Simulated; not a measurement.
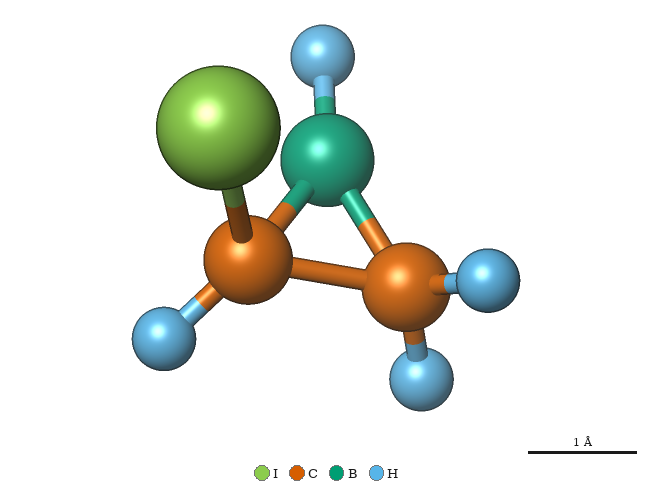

The picture shows the input geometry.

Input:

```yaml
crystal:
  periodic: [false, false, false]
  atoms:
    - {symbol: I, position_ang: [-2.150389, -0.817932, 0.631459]}
    - {symbol: C, position_ang: [-0.622164, 0.369931, -0.249917]}
    - {symbol: B, position_ang: [0.441536, 0.367450, 0.828117]}
    - {symbol: C, position_ang: [0.670753, -0.408164, -0.471644]}
    - {symbol: H, position_ang: [-1.020340, 1.105145, -0.934184]}
    - {symbol: H, position_ang: [0.768106, 0.729506, 1.904792]}
    - {symbol: H, position_ang: [1.331122, 0.085049, -1.187312]}
    - {symbol: H, position_ang: [0.673676, -1.488186, -0.577212]}
basis:
  gaussian: {orbitals: def2-SVP}
magnetization: {spin_polarized: true, initial_magnetization: 0}
hamiltonian: {xc: {name: PBE}, dispersion: d3bjatm}
md: {timestep: 2 fs, n_steps: 20, ensemble: nvt_nose_hoover, temperature: 500, initial_velocities: maxwell_boltzmann, seed: 857}
```

Command:

```sh
dft run in.yaml --threads 2 --pin off --events-out ev --progress --plain --max-ram 4352MiB
```

Result (its end):

```
mean field -10907.82756675 eV, -400.8552694871 hartree, gradient 1.7e-5 eV, S^2 0.000000; 1 other end points of the search recorded, 0 dependent functions left out
the calculation of the forces begins
reference -10907.82759765 eV, -400.8552706224 hartree; 23, 23 occupied and 65, 65 virtual orbitals, 1018 factors
md step    20: t =    40.00 fs  T =   369.0 K  F+E_penalty+E_count = -10908.00720603 eV  E_kin = 0.286158 eV  conserved = -10907.73525734 eV  (33 SCF iters, 5 dispersion substeps)
Total energy: -10908.00723692 eV, -400.8618722440 hartree
Atom 0 at    -2.114251    -0.810625     0.637585 Å, force    -0.277613     0.186891    -0.127807 eV/Å
Atom 1 at    -0.632790     0.484911    -0.413553 Å, force     0.617996    -0.875599     1.745933 eV/Å
Atom 2 at     0.184165     0.225493     0.898168 Å, force    -0.348087     0.375246    -0.258469 eV/Å
Atom 3 at     0.574514    -0.442378    -0.448579 Å, force    -0.306275    -1.152206    -0.098584 eV/Å
Atom 4 at    -1.056564     1.243361    -1.060515 Å, force    -0.217806     0.286687    -0.458679 eV/Å
Atom 5 at     0.401851     0.476316     2.071154 Å, force    -0.023252     0.132684    -0.413111 eV/Å
Atom 6 at     1.418222    -0.104966    -1.037296 Å, force     0.710094     0.691096    -0.277102 eV/Å
Atom 7 at     0.472803    -1.543188    -0.614791 Å, force    -0.155056     0.355200    -0.112182 eV/Å
Dipole moment:    -0.038158     0.029223    -0.179748 e Å
```

The run converged.

Time and hardware: the run behind this (8 atoms in its input) needed 44 s of wall time on 2 threads of Arm Neoverse V2. The host was shared with other jobs. The program was a development build.
